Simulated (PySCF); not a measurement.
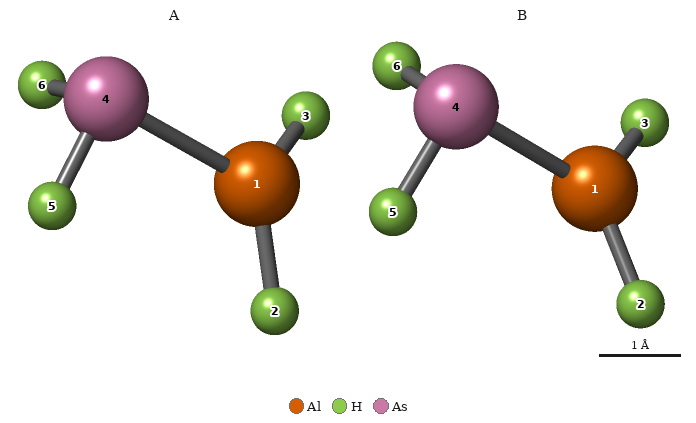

Two geometries of AlAsH4, drawn at one scale. One is the start of a relaxation, the other its converged end. Style: ball-and-stick. Shown at a tilt.

These are results of RKS PBE0-D4/def2-TZVP, density fitting (PySCF 2.14.0), not measurements. 

Q: Which geometry has the lower energy?

A: Structure B is the relaxed one. It is one of the separated products of a reaction. Over 10 geometry steps the energy falls by 11.6 kJ/mol. The atom that moves furthest after the best rigid fit is H2 (0.32 Å). Largest moves by element: H 0.32 Å, Al 0.17 Å, As 0.12 Å. Near-neighbour distances that change, for instance: Al1–As4 2.462 → 2.427 Å, Al1–H2 1.593 → 1.587 Å. Among the angles between lasting bonds that change: H3–Al1–As4 115.7° → 119.7°, Al1–As4–H5 93.8° → 91.3°. Groups turn about Al1–As4 by about 20°.

Run time: a run of the PBE0-D4/def2-TZVP relaxation behind this (6 atoms in its input) took 42 s on 4 threads of Arm Neoverse V1. The host was shared with other jobs.
